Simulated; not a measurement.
Consider C₂H₂···FH₃Si.

The calculation's input:

```
crystal:
  periodic: [false, false, false]
  atoms:
    - {symbol: C, position_ang: [0.199322, -0.733838, -1.790007]}
    - {symbol: C, position_ang: [0.169787, 0.318559, -2.360600]}
    - {symbol: H, position_ang: [0.223004, -1.658540, -1.261131]}
    - {symbol: H, position_ang: [0.144518, 1.249723, -2.876378]}
    - {symbol: Si, position_ang: [-0.150849, 0.209472, 1.660818]}
    - {symbol: F, position_ang: [-0.008123, -1.346715, 1.294222]}
    - {symbol: H, position_ang: [1.064698, 0.915790, 1.198209]}
    - {symbol: H, position_ang: [-0.278028, 0.306012, 3.135015]}
    - {symbol: H, position_ang: [-1.364330, 0.739736, 0.999952]}
basis:
  gaussian: {orbitals: "def2-TZVPPD.json"}
hamiltonian: {xc: pbe0, dispersion: d4}
output: {orbitals: {seedname: orbitals}}
```

Command:

```sh
dft run in.yaml --threads 4 --pin off --events-out ev --progress --plain --max-ram 9574MiB
```

Geometry: PBE0-D4/def2-TZVP.

The calculation used an electronic-structure code, RKS PBE0-D4/def2-TZVPPD.

> What will maps of the electron density and electron localisation function show?

C1···Si5 (3.59 Å): the density falls to about 0.03 e/Å³ on the way; the ELF dips to about 0 between them (a weak contact between the two molecules).
C–C (1.20 Å): ρ at the midpoint is about 2.9 e/Å³; the ELF peaks at about 0.85 between the atoms; a multiple bond.
Si–F (1.61 Å): ρ at the midpoint is about 1.1 e/Å³; the ELF peaks at about 0.85 in the valence shell of F, 0.6 Å from its nucleus, and is about 0.45 at the midpoint.
C–H (1.06 Å): ρ at the midpoint is about 2.1 e/Å³; the ELF climbs to about 1 towards the hydrogen, as it does in any bond to H (an ordinary covalent bond to hydrogen).

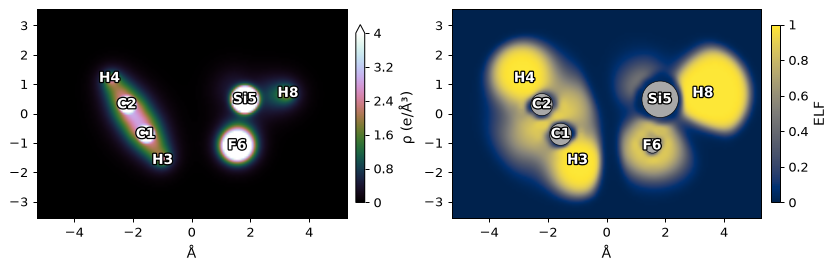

Computed electron density and electron localisation function on the plane of atoms F6, Si5 and H8, in this order. Grey discs cover the atomic cores in the ELF map. 

Cost: the PBE0-D4/def2-TZVPPD run behind this (9 atoms in its input) took 2.2 s of wall time on 4 threads of Arm Neoverse V1. The host was shared, and the program was a development build.
